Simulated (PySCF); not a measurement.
# Run report: GeH₃Cl, polarizability calculation

GeH₃Cl, SMILES [H][Ge]([H])([H])[Cl], computed with HF/3-21G, RHF, dispersion D3(BJ) (PySCF 2.14.0).

The geometry comes from this level: GFN2-xTB.

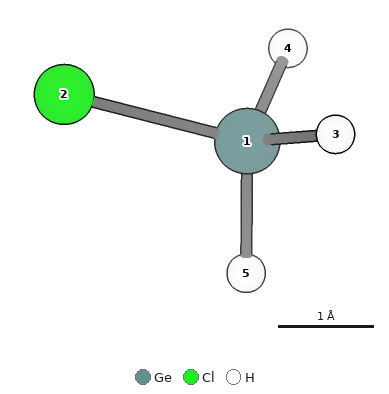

**Figure 1.** The structure (ball-and-stick view, seen at a tilt; atoms are numbered from 1 in the order of the input). Sticks mark near contacts.

## Input file (run.py)
```python
# GeClH3
import numpy
from pyscf import gto
from pyscf.prop.polarizability import rhf

molecule = gto.Mole()
molecule.atom = '''
Ge      -0.000930       0.001050      -0.125220
Cl       0.012430      -0.018860       1.959980
H        1.414720       0.010340      -0.620760
H       -0.717310       1.232700      -0.593990
H       -0.708910      -1.225240      -0.620000
'''
molecule.max_memory = 1860
molecule.spin = 0
molecule.verbose = 4
molecule.basis = '3-21g'
molecule.charge = 0
molecule.build()

mf = molecule.RHF()
mf.disp = 'd3bj'
mf.kernel()

e_final = mf.e_tot
print(f'total energy: {e_final:.8f} hartree')
pol = rhf.Polarizability(mf)
alpha = pol.polarizability()
print('isotropic polarizability %.4f bohr^3' % (numpy.trace(alpha) / 3))
alpha_w = pol.polarizability_with_freq(freq=0.0428)
beta = pol.hyper_polarizability()
```

Run on 1 thread of Arm Neoverse V2, 24 GiB of memory available, shared host.

Command:
```bash
OMP_NUM_THREADS=1 python run.py
```

## Log
```
PySCF version 2.14.0

[INPUT] num. atoms = 5
[INPUT] num. electrons = 52
[INPUT] charge = 0
[INPUT] spin (= nelec alpha-beta = 2S) = 0
[INPUT] symmetry False subgroup None
[INPUT] Mole.unit = angstrom
[INPUT] Symbol           X                Y                Z      unit          X                Y                Z       unit  Magmom
[INPUT]  1 Ge    -0.000930000000   0.001050000000  -0.125220000000 AA   -0.001757445296   0.001984212431  -0.236631505318 Bohr   0.0
[INPUT]  2 Cl     0.012430000000  -0.018860000000   1.959980000000 AA    0.023489295728  -0.035640234709   3.703825409625 Bohr   0.0
[INPUT]  3 H      1.414720000000   0.010340000000  -0.620760000000 AA    2.673433342945   0.019539768128  -1.173066389085 Bohr   0.0
[INPUT]  4 H     -0.717310000000   1.232700000000  -0.593990000000 AA   -1.355519446412   2.329465393751  -1.122478420730 Bohr   0.0
[INPUT]  5 H     -0.708910000000  -1.225240000000  -0.620000000000 AA   -1.339645746965  -2.315368036862  -1.171630197230 Bohr   0.0

nuclear repulsion = 181.749033795773
number of shells = 23
number of NR pGTOs = 90
number of NR cGTOs = 41
basis = 3-21g
ecp = {}

******** <class 'pyscf.scf.hf.RHF'> ********
method = RHF
initial guess = minao
damping factor = 0
level_shift factor = 0
DIIS = <class 'pyscf.scf.diis.CDIIS'>
diis_start_cycle = 1
diis_space = 8
diis_damp = 0
SCF conv_tol = 1e-09
SCF conv_tol_grad = None
SCF max_cycles = 50
direct_scf = True
direct_scf_tol = 1e-13
Set gradient conv threshold to 3.16228e-05
Initial guess from minao.
Calc dispersion correction with DFTD3.
Parameters: xc=hf, version=d3bj, atm=False
init E= -2522.20720958313
  HOMO = -0.394723811515348  LUMO = 0.0385855743867394  gap/eV = 11.79095
cycle= 1 E= -2524.3981788223  delta_E= -2.19  |g|= 0.198  |ddm|= 1.71
  HOMO = -0.42672097131835  LUMO = 0.100164152116464  gap/eV = 14.33727
cycle= 2 E= -2524.41446281255  delta_E= -0.0163  |g|= 0.0626  |ddm|= 0.44
  HOMO = -0.44952044533019  LUMO = 0.107184624760171  gap/eV = 15.14872
cycle= 3 E= -2524.41571464945  delta_E= -0.00125  |g|= 0.0134  |ddm|= 0.0979
  HOMO = -0.44652300059351  LUMO = 0.109880016559196  gap/eV = 15.14050
cycle= 4 E= -2524.41581029594  delta_E= -9.56e-05  |g|= 0.00171  |ddm|= 0.034
  HOMO = -0.447068817262434  LUMO = 0.109443883232965  gap/eV = 15.14348
cycle= 5 E= -2524.41581242037  delta_E= -2.12e-06  |g|= 0.000339  |ddm|= 0.00559
  HOMO = -0.447053213999047  LUMO = 0.10952031183929  gap/eV = 15.14514
cycle= 6 E= -2524.41581252033  delta_E= -1e-07  |g|= 0.000102  |ddm|= 0.00101
  HOMO = -0.447075052800614  LUMO = 0.109519759475591  gap/eV = 15.14572
cycle= 7 E= -2524.41581253061  delta_E= -1.03e-08  |g|= 1.02e-05  |ddm|= 0.000401
  HOMO = -0.447075427702991  LUMO = 0.109520929971868  gap/eV = 15.14576
cycle= 8 E= -2524.4158125307  delta_E= -8.64e-11  |g|= 1.26e-06  |ddm|= 3.82e-05
  HOMO = -0.447075571521849  LUMO = 0.109520929270054  gap/eV = 15.14576
```

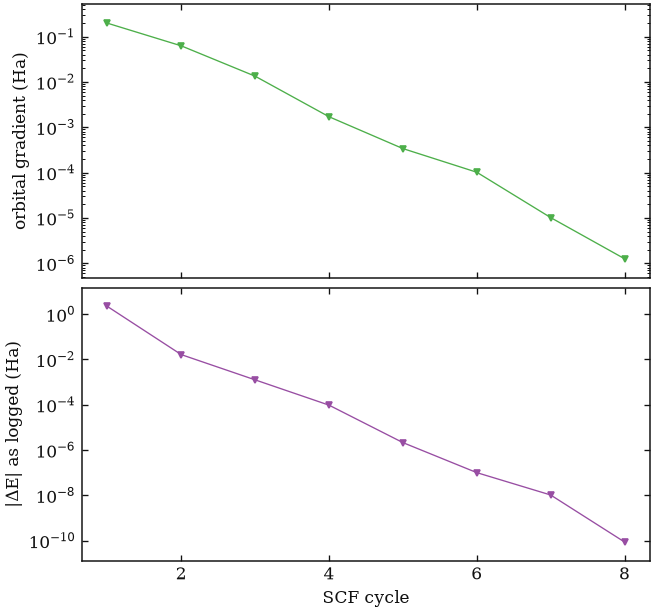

**Figure 2.** Convergence of the self-consistent field: orbital gradient and size of the energy change against the SCF cycle. The residual falls at every step.

```
Extra cycle  E= -2524.4158125307  delta_E= -8.19e-12  |g|= 3.86e-07  |ddm|= 3.19e-06
converged SCF energy = -2524.4158125307
total energy: -2524.41581253 hartree
Isotropic polarizability 26.7242538532
Polarizability anisotropy 11.4441461982
isotropic polarizability 26.7243 bohr^3
```

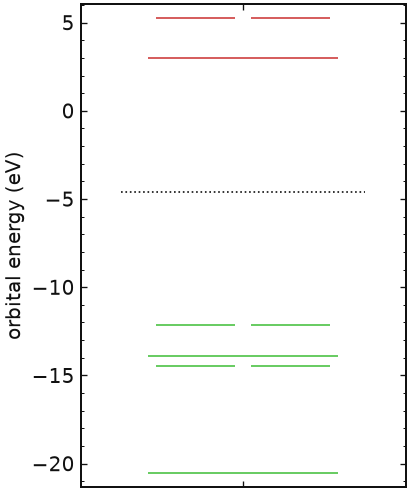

**Figure 3.** Orbital energies near the frontier; the dotted line parts filled from empty levels, and levels within 0.02 eV of each other stand side by side. Highest filled −12.17 eV, lowest empty 2.98 eV, 15.15 eV apart.

## Summary

```tsv
quantity	value
outcome	converged
total energy	−2524.415813 hartree
dispersion energy	−0.027033 hartree
basis functions	41
HOMO	−12.17 eV
LUMO	2.98 eV
dipole moment	2.86 D
wall time	2.2 s
peak memory	0.12 GiB
```
